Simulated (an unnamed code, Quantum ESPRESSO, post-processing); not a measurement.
# Gate doping of 1T-SnCl2, 1 layer, part 4 of 7

Aim: where the induced charge goes and how the bands change when 1T-SnCl2, 1 layer is doped by a gate.

Quantum ESPRESSO 7.5; plane-wave DFT, LDA, GBRV ultrasoft pseudopotentials; geometry by the unnamed code with PAW datasets.

So far. Step 3 (Ground state: neutral sheet, no gate): The run needed 17 iterations to bring the estimated error under 1e-07 Ry. Step 6 (Bands along a path: neutral sheet, no gate): Along this path the valence top lies at K and the conduction bottom at Γ.

## Step 7: Self-consistent run: charge -0.0187 e against a gate

gate = .true. adds a charged plate at zgate that balances tot_charge; a barrier (block_1 to block_2, block_height) keeps the electrons off it, and dipfield leaves the far side free of field. Negative tot_charge adds electrons. The total energies that the log prints beside a gate are not used here.

File g1.in:

```
&control
  prefix = 'g1'
  outdir = './out'
  pseudo_dir = './pseudo'
  calculation = 'scf'
  tprnfor = .true.
  tefield = .true.
  dipfield = .true.
  gate = .true.
/
&system
  ibrav = 0
  nat = 3
  ntyp = 2
  ecutwfc = 40
  ecutrho = 200
  occupations = 'smearing'
  smearing = 'fd'
  degauss = 0.004
  edir = 3
  emaxpos = 0.221759
  eopreg = 0.01
  eamp = 0.0
  zgate = 0.233759
  block = .true.
  block_1 = 0.153152
  block_2 = 0.314365
  block_height = 2.0
  tot_charge = -0.0187
  nbnd = 20
/
&electrons
  conv_thr = 1e-07
  mixing_beta = 0.4
  electron_maxstep = 120
  mixing_mode = 'local-TF'
  startingpot = 'file'
/
ATOMIC_SPECIES
  Cl  35.4500  cl_lda_v1.4.uspp.F.UPF
  Sn  118.7100  sn_lda_v1.4.uspp.F.UPF
CELL_PARAMETERS angstrom
  4.29113253603930 -0.00000000000000 0.00000000000000
  -2.14556626801965 3.71622978721598 -0.00000000000000
  0.00000000000000 -0.00000000000000 24.81193167830000
ATOMIC_POSITIONS crystal
  Cl  0.666666666667 0.333333333333 0.439856463370
  Sn  0.000000000000 0.000000000000 0.500000522520
  Cl  0.333333333333 0.666666666667 0.560143014109
K_POINTS automatic
  12 12 1 0 0 0
```

The run is started by

```
cp -r out/g0.save out/g1.save
OMP_NUM_THREADS=1 mpirun -n 4 pw.x -nk 4 -in g1.in > g1.out
```

The log of the run:

```text
[banner, memory and clock lines left out]
Program PWSCF v.7.5 starts
[citation notice left out]

[...]
Message from routine setup:
[...]
bravais-lattice index     =            0
     lattice parameter (alat)  =       8.1091  a.u.
     unit-cell volume          =    2670.1254 (a.u.)^3
     number of atoms/cell      =            3
     number of atomic types    =            2
     number of electrons       =        28.02
     number of Kohn-Sham states=           20
     kinetic-energy cutoff     =      40.0000  Ry
     charge density cutoff     =     200.0000  Ry
     scf convergence threshold =      1.0E-07
     mixing beta               =       0.4000
     number of iterations used =            8  local-TF  mixing
     Exchange-correlation=  SLA  PZ   NOGX NOGC
                           (   1   1   0   0   0   0   0)

[...]
PseudoPot. # 1 for Cl read from file:
     ./pseudo/cl_lda_v1.4.uspp.F.UPF
     Pseudo is Ultrasoft + core correction, Zval =  7.0
     Generated by new atomic code, or converted to UPF format
     Using radial grid of  909 points,  6 beta functions with:
                l(1) =   0
                l(2) =   0
                l(3) =   1
                l(4) =   1
                l(5) =   2
                l(6) =   2
     Q(r) pseudized with  8 coefficients,  rinner =    1.300   1.300   1.300
                                                       1.300   1.300

     PseudoPot. # 2 for Sn read from file:
     ./pseudo/sn_lda_v1.4.uspp.F.UPF
     Pseudo is Ultrasoft + core correction, Zval = 14.0
     Generated by new atomic code, or converted to UPF format
     Using radial grid of  891 points,  6 beta functions with:
                l(1) =   0
                l(2) =   0
                l(3) =   1
                l(4) =   1
                l(5) =   2
                l(6) =   2
     Q(r) pseudized with  8 coefficients,  rinner =    1.350   1.350   1.350
                                                       1.350   1.350

     atomic species   valence    mass     pseudopotential
     Cl                7.00    35.45000     Cl( 1.00)
     Sn               14.00   118.71000     Sn( 1.00)

      6 Sym. Ops. (no inversion) found

                                    s                        frac. trans.

      isym =  1     identity

 cryst.   s( 1) = (     1          0          0      )
                  (     0          1          0      )
                  (     0          0          1      )

 cart.    s( 1) = (  1.0000000  0.0000000  0.0000000 )
                  (  0.0000000  1.0000000  0.0000000 )
                  (  0.0000000  0.0000000  1.0000000 )

      isym =  2     120 deg rotation - cryst. axis [0,0,1]

 cryst.   s( 2) = (     0          1          0      )
                  (    -1         -1          0      )
                  (     0          0          1      )

 cart.    s( 2) = ( -0.5000000 -0.8660254  0.0000000 )
                  (  0.8660254 -0.5000000  0.0000000 )
                  (  0.0000000  0.0000000  1.0000000 )

      isym =  3     120 deg rotation - cryst. axis [0,0,-1]

 cryst.   s( 3) = (    -1         -1          0      )
                  (     1          0          0      )
                  (     0          0          1      )

 cart.    s( 3) = ( -0.5000000  0.8660254  0.0000000 )
                  ( -0.8660254 -0.5000000  0.0000000 )
                  (  0.0000000  0.0000000  1.0000000 )

      isym =  4     inv. 180 deg rotation - cart. axis [1,0,0]

 cryst.   s( 4) = (    -1          0          0      )
                  (     1          1          0      )
                  (     0          0          1      )

 cart.    s( 4) = ( -1.0000000  0.0000000  0.0000000 )
                  (  0.0000000  1.0000000  0.0000000 )
                  (  0.0000000  0.0000000  1.0000000 )

      isym =  5     inv. 180 deg rotation - cryst. axis [0,1,0]

 cryst.   s( 5) = (     1          1          0      )
                  (     0         -1          0      )
                  (     0          0          1      )

 cart.    s( 5) = (  0.5000000  0.8660254  0.0000000 )
                  (  0.8660254 -0.5000000  0.0000000 )
                  (  0.0000000  0.0000000  1.0000000 )

      isym =  6     inv. 180 deg rotation - cryst. axis [1,1,0]

 cryst.   s( 6) = (     0         -1          0      )
                  (    -1          0          0      )
                  (     0          0          1      )

 cart.    s( 6) = (  0.5000000 -0.8660254  0.0000000 )
                  ( -0.8660254 -0.5000000  0.0000000 )
                  (  0.0000000  0.0000000  1.0000000 )

[...]
number of k points=    19  Fermi-Dirac smearing, width (Ry)=  0.0040
[...]
Dense  grid:   127687 G-vectors     FFT dimensions: (  40,  40, 216)

     Smooth grid:    91365 G-vectors     FFT dimensions: (  36,  36, 192)

     Adding charged plate to compensate the charge of the system - add_gatefield
     see PRB 89, 245406 (2014), works only for 2D systems perpendicular to z
                                i.e. 3rd lattice vector is (0,0,c)

        prefactor of the potential in [Ha a.u.]:    -0.002063
               position of the gate within cell:     0.23376
         ion-gate + gate-gate contribution to the total energy:    -1.047939
                         gate-gate contribution:     0.000302

[...]
negative rho (up, down):  3.009E-02 0.000E+00

[...]
Dipole               -0.1492 Ry au,         -0.3793 Debye
[...]
total energy              =    -226.56329075 Ry
     estimated scf accuracy    <       0.00000747 Ry

     iteration #  7     ecut=    40.00 Ry     beta= 0.40
[...]
[...]
------------------
[...]
negative rho (up, down):  2.926E-02 0.000E+00

[...]
Dipole               -0.1572 Ry au,         -0.3996 Debye
[...]
total energy              =    -226.56328063 Ry
     estimated scf accuracy    <       0.00000428 Ry

     iteration #  8     ecut=    40.00 Ry     beta= 0.40
[...]
[...]
------------------
[...]
negative rho (up, down):  2.921E-02 0.000E+00

[...]
Dipole               -0.1579 Ry au,         -0.4012 Debye
[...]
total energy              =    -226.56328067 Ry
     estimated scf accuracy    <       0.00000150 Ry

     iteration #  9     ecut=    40.00 Ry     beta= 0.40
[...]
[...]
------------------
[...]
negative rho (up, down):  2.904E-02 0.000E+00

[...]
Dipole               -0.1638 Ry au,         -0.4164 Debye
[...]
total energy              =    -226.56327950 Ry
     estimated scf accuracy    <       0.00000078 Ry

     iteration # 10     ecut=    40.00 Ry     beta= 0.40
[...]
[...]
------------------
[...]
negative rho (up, down):  2.900E-02 0.000E+00

[...]
Dipole               -0.1642 Ry au,         -0.4174 Debye
[...]
total energy              =    -226.56327941 Ry
     estimated scf accuracy    <       0.00000014 Ry

     iteration # 11     ecut=    40.00 Ry     beta= 0.40
[...]
[...]
------------------
[...]
negative rho (up, down):  2.891E-02 0.000E+00

[...]
Dipole               -0.1651 Ry au,         -0.4196 Debye
[...]
End of self-consistent calculation

          k = 0.0000 0.0000 0.0000 ( 11417 PWs)   bands (ev):

   -25.0430 -25.0353 -25.0353 -25.0267 -25.0267 -18.7799 -18.3534 -10.2286
    -6.6486  -6.6486  -6.5369  -6.5369  -6.2930  -5.4630  -2.4679  -0.7229
    -0.7229   1.8640   2.4243   2.6712

     occupation numbers
     1.0000   1.0000   1.0000   1.0000   1.0000   1.0000   1.0000   1.0000
     1.0000   1.0000   1.0000   1.0000   1.0000   1.0000   0.7211   0.0000
     0.0000   0.0000   0.0000   0.0000

          k = 0.0000 0.0962 0.0000 ( 11362 PWs)   bands (ev):

   -25.0425 -25.0366 -25.0352 -25.0268 -25.0259 -18.7609 -18.3448 -10.2629
    -6.8632  -6.7619  -6.5818  -6.4737  -6.2858  -5.3306  -2.2987  -0.8156
    -0.6580   1.9669   2.5169   2.7377

     occupation numbers
     1.0000   1.0000   1.0000   1.0000   1.0000   1.0000   1.0000   1.0000
     1.0000   1.0000   1.0000   1.0000   1.0000   1.0000   0.1034   0.0000
     0.0000   0.0000   0.0000   0.0000

[...]
the Fermi energy is    -2.4162 ev

!    total energy              =    -226.56327918 Ry
     estimated scf accuracy    <       0.00000005 Ry
     smearing contrib. (-TS)   =      -0.00014601 Ry
     internal energy E=F+TS    =    -226.56313317 Ry

     The total energy is F=E-TS. E is the sum of the following terms:
     one-electron contribution =   -1029.38360531 Ry
     hartree contribution      =     520.23924249 Ry
     xc contribution           =     -61.01455015 Ry
     ewald contribution        =     344.64359053 Ry
     electric field correction =       0.00012823 Ry
     gate field correction     =      -1.04793897 Ry

     convergence has been achieved in  11 iterations

     negative rho (up, down):  2.891E-02 0.000E+00

     Forces acting on atoms (cartesian axes, Ry/au):

     atom    1 type  1   force =     0.00000000   -0.00000000    0.01395553
     atom    2 type  2   force =     0.00000000    0.00000000    0.00195244
     atom    3 type  1   force =     0.00000000    0.00000000   -0.01590797
     The non-local contrib.  to forces
     atom    1 type  1   force =     0.00000000    0.00000000    0.13737883
     atom    2 type  2   force =     0.00000000   -0.00000000    0.00642249
     atom    3 type  1   force =     0.00000000    0.00000000   -0.14698444
     The ionic contribution  to forces
     atom    1 type  1   force =    -0.00000000    0.00000000  -22.96276099
     atom    2 type  2   force =    -0.00000000    0.00000000    0.00015701
     atom    3 type  1   force =     0.00000000   -0.00000000   22.96260398
     The local contribution  to forces
     atom    1 type  1   force =    -0.00000000    0.00000000   22.81397376
     atom    2 type  2   force =     0.00000000    0.00000000   -0.05292981
     atom    3 type  1   force =     0.00000000   -0.00000000  -22.85475943
     The core correction contribution to forces
     atom    1 type  1   force =     0.00000000   -0.00000000   -0.00217029
     atom    2 type  2   force =    -0.00000000    0.00000000   -0.00032547
     atom    3 type  1   force =    -0.00000000    0.00000000    0.00238052
     The Hubbard contrib.    to forces
     atom    1 type  1   force =     0.00000000    0.00000000    0.00000000
     atom    2 type  2   force =     0.00000000    0.00000000    0.00000000
     atom    3 type  1   force =     0.00000000    0.00000000    0.00000000
     The SCF correction term to forces
     atom    1 type  1   force =     0.00000000   -0.00000000   -0.00027858
     atom    2 type  2   force =    -0.00000001    0.00000000   -0.00009030
     atom    3 type  1   force =     0.00000000    0.00000000   -0.00001236

     Gate contribution to forces:
     atom    1 type  1   force =     0.00000000    0.00000000    0.01697894
     atom    2 type  2   force =     0.00000000    0.00000000    0.02700876
     atom    3 type  1   force =     0.00000000    0.00000000    0.01002991

     Total force =     0.021252     Total SCF correction =     0.000293

[...]
```

Hardware: 4 MPI ranks of Arm Neoverse V1, shared host.

Read from the output:

| Quantity | Value |
| --- | --- |
| Fermi energy | -2.416 eV |

The run needed 11 iterations to bring the estimated error under 1e-07 Ry.

## Step 8: Density by pp.x

File g1.rho.in:

```
&inputpp
  prefix = 'g1'
  outdir = './out'
  filplot = 'g1.rho.dat'
  plot_num = 0
/
```

The run is started by

```
OMP_NUM_THREADS=1 mpirun -n 4 pp.x -in g1.rho.in > g1.rho.out
```

Hardware: 4 MPI ranks.

Numbers from this step:

| Item | Value |
| --- | --- |
| electrons by integration | 28.02 e |

The density integrates to 28.019 electrons, as the 28.02 of the input ask.

## Step 9: Electrostatic potential

The potential should show the barrier, the kink at the plate, the step of the dipole correction and a flat far side.

File g1.pot.in:

```
&inputpp
  prefix = 'g1'
  outdir = './out'
  filplot = 'g1.pot.dat'
  plot_num = 11
/
```

The run is started by

```
OMP_NUM_THREADS=1 mpirun -n 4 pp.x -in g1.pot.in > g1.pot.out
```

The log of the run:

```text
[banner, memory and clock lines left out]
Program POST-PROC v.7.5 starts
[citation notice left out]

[...]
./out/g1.save/

[...]
negative rho (up, down):  2.891E-02 0.000E+00

     Adding external electric field

     Computed dipole along edir(3) :
        Dipole               -0.1651 Ry au,         -0.4196 Debye
        Dipole field         -0.0008 Ry au,

        Potential amp.        0.0721 Ry
        Total length         46.4189 bohr

     Calling punch_plot, plot_num =  11

     Adding external electric field

     Computed dipole along edir(3) :
        Dipole               -0.1651 Ry au,         -0.4196 Debye
        Dipole field         -0.0008 Ry au,

        Potential amp.        0.0721 Ry
        Total length         46.4189 bohr

     Writing data to file  g1.pot.dat
     Message from routine chdens:
     namelist plot not found or invalid, exiting
```

The potential energy, planar mean oscillates, so the rows of the table below give means over windows of 2 Å about each position, cut where the curve ends. Its maxima inside the range that stand out by 2 % of the span (Å: eV): 5.3: 32.0, 11.5: -3.41, 13.3: -3.39. Its minima: 10.9: -8.06, 12.4: -9.30, 13.9: -8.02.

Electrostatic potential energy of an electron, with the sawtooth; zero at the Fermi level. Potential energy, planar mean against z; means over each step:

```tsv
z (Å)	potential energy, planar mean (eV)
0	4.80
2	4.80
4	19.4
6	31.4
8	13.4
10	0.844
12	-6.53
14	-2.87
16	4.69
18	4.80
20	4.80
22	4.80
24	4.80
```

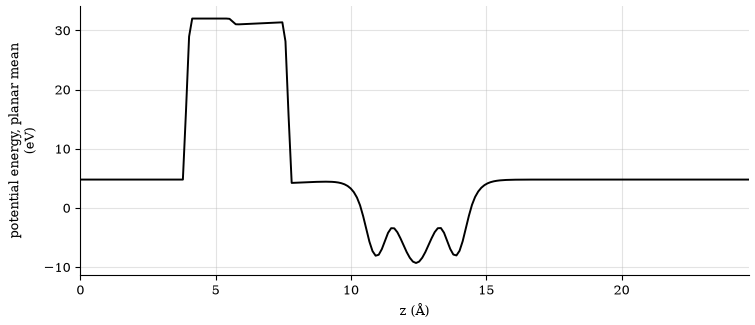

Potential energy, planar mean, plotted against z.

## Step 10: Induced charge

Planar mean against z:

```tsv
z (Å)	planar mean (e/Å³)
5.0	-7.7e-9
7.5	-1.4e-5
10.0	6.5e-4
12.5	-1.7e-4
15.0	-2.2e-5
17.5	6.8e-8
20.0	7.4e-10
```

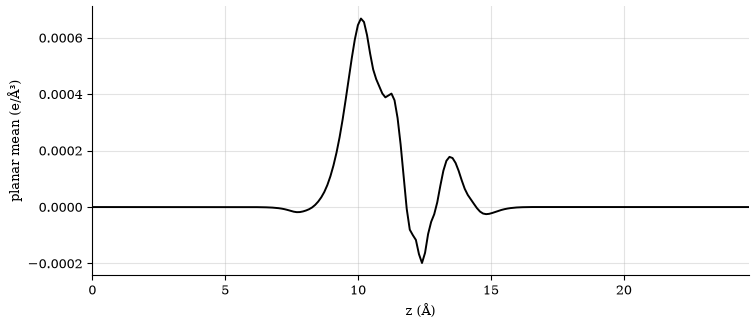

Planar mean against z.

Table of running integral, electrons below z by z:

```tsv
z (Å)	running integral, electrons below z (e/Å²)
6	-6.5e-8
8	-1.4e-5
10	4.3e-4
12	0.00115
14	0.00118
16	0.00117
18	0.00117
20	0.00117
22	0.00117
24	0.00117
```

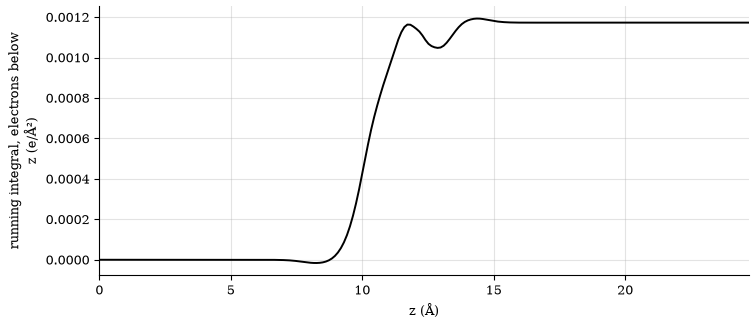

Running integral, electrons below z, plotted against z.

## Step 11: SCF with pw.x: charge -0.056 e against a gate

g2.in is the input of step 7 with these lines changed:

```diff
@@ -1,3 +1,3 @@
 &control
-  prefix = 'g1'
+  prefix = 'g2'
   outdir = './out'
@@ -28,3 +28,3 @@
   block_height = 2.0
-  tot_charge = -0.0187
+  tot_charge = -0.056
   nbnd = 20
```

The run is started by

```
cp -r out/g1.save out/g2.save
OMP_NUM_THREADS=1 mpirun -n 4 pw.x -nk 4 -in g2.in > g2.out
```

The log of the run:

```text
[banner, memory and clock lines left out]
Program PWSCF v.7.5 starts
[...]
Message from routine setup:
[...]
number of electrons       =        28.06
     number of Kohn-Sham states=           20
     kinetic-energy cutoff     =      40.0000  Ry
     charge density cutoff     =     200.0000  Ry
[...]
number of k points=    19  Fermi-Dirac smearing, width (Ry)=  0.0040
[...]
Dense  grid:   127687 G-vectors     FFT dimensions: (  40,  40, 216)
[...]
The initial density is read from file :
[...]
negative rho (up, down):  2.894E-02 0.000E+00
[...]
Starting wfcs are   17 randomized atomic wfcs +    3 random wfcs
[...]
negative rho (up, down):  2.969E-02 0.000E+00
[...]
estimated scf accuracy    <       0.01697494 Ry
[...]
negative rho (up, down):  3.317E-02 0.000E+00
[...]
estimated scf accuracy    <       0.00967376 Ry
[...]
negative rho (up, down):  3.456E-02 0.000E+00
[...]
estimated scf accuracy    <       0.00075622 Ry
[...]
negative rho (up, down):  3.433E-02 0.000E+00
[...]
estimated scf accuracy    <       0.00015244 Ry
[...]
negative rho (up, down):  3.269E-02 0.000E+00
[...]
estimated scf accuracy    <       0.00007570 Ry
[...]
negative rho (up, down):  3.241E-02 0.000E+00
[...]
estimated scf accuracy    <       0.00003460 Ry
[...]
negative rho (up, down):  3.040E-02 0.000E+00
[...]
estimated scf accuracy    <       0.00002984 Ry
[...]
negative rho (up, down):  3.020E-02 0.000E+00
[...]
estimated scf accuracy    <       0.00001651 Ry
[...]
negative rho (up, down):  2.958E-02 0.000E+00
[...]
estimated scf accuracy    <       0.00000799 Ry
[...]
negative rho (up, down):  2.936E-02 0.000E+00
[...]
estimated scf accuracy    <       0.00000117 Ry
[...]
negative rho (up, down):  2.902E-02 0.000E+00
[...]
estimated scf accuracy    <       0.00000059 Ry
[...]
negative rho (up, down):  2.896E-02 0.000E+00
[...]
Total length         46.4189 bohr
[...]
estimated scf accuracy    <       0.00000017 Ry
[...]
negative rho (up, down):  2.891E-02 0.000E+00
[...]
Computed dipole along edir(3) :
[...]
Dipole               -0.4858 Ry au,         -1.2349 Debye
        Dipole field         -0.0023 Ry au,
        Potential amp.        0.2123 Ry
        Total length         46.4189 bohr
[...]
the Fermi energy is    -2.1450 ev
!    total energy              =    -228.36956975 Ry
     estimated scf accuracy    <       0.00000005 Ry
     smearing contrib. (-TS)   =      -0.00025558 Ry
     internal energy E=F+TS    =    -228.36931417 Ry
[...]
one-electron contribution =   -1030.03574438 Ry
     hartree contribution      =     521.18969751 Ry
     xc contribution           =     -61.03335776 Ry
     ewald contribution        =     344.64359053 Ry
     electric field correction =       0.00111088 Ry
     gate field correction     =      -3.13461096 Ry
     convergence has been achieved in  13 iterations
     negative rho (up, down):  2.891E-02 0.000E+00
[...]
Total force =     0.021017     Total SCF correction =     0.001637
[...]
```

Hardware: 4 MPI ranks.

Read from the output:

| Property | Result |
| --- | --- |
| Fermi energy | -2.145 eV |

## Step 12: Density by pp.x

File g2.rho.in:

```
&inputpp
  prefix = 'g2'
  outdir = './out'
  filplot = 'g2.rho.dat'
  plot_num = 0
/
```

The run is started by

```
OMP_NUM_THREADS=1 mpirun -n 4 pp.x -in g2.rho.in > g2.rho.out
```

Numbers from this step:

| Property | Result |
| --- | --- |
| electrons by integration | 28.06 e |

[end of part 4 of 7]

[Logs are printed without paths, hosts, clocks, repeated set-up lines and the standing remarks that a program may print on its own settings, such as how far it seeks lower states.]

[Hosts, paths, dates, database ids (printed as entryN), source tags and the programs' standing remarks are cut or masked in the printed files.]

[Maps of the electrostatic potential energy from the unnamed code leave out the sawtooth potential of an applied field or a dipole correction, so their vacuum need not be flat; planar profiles and work functions include it.]
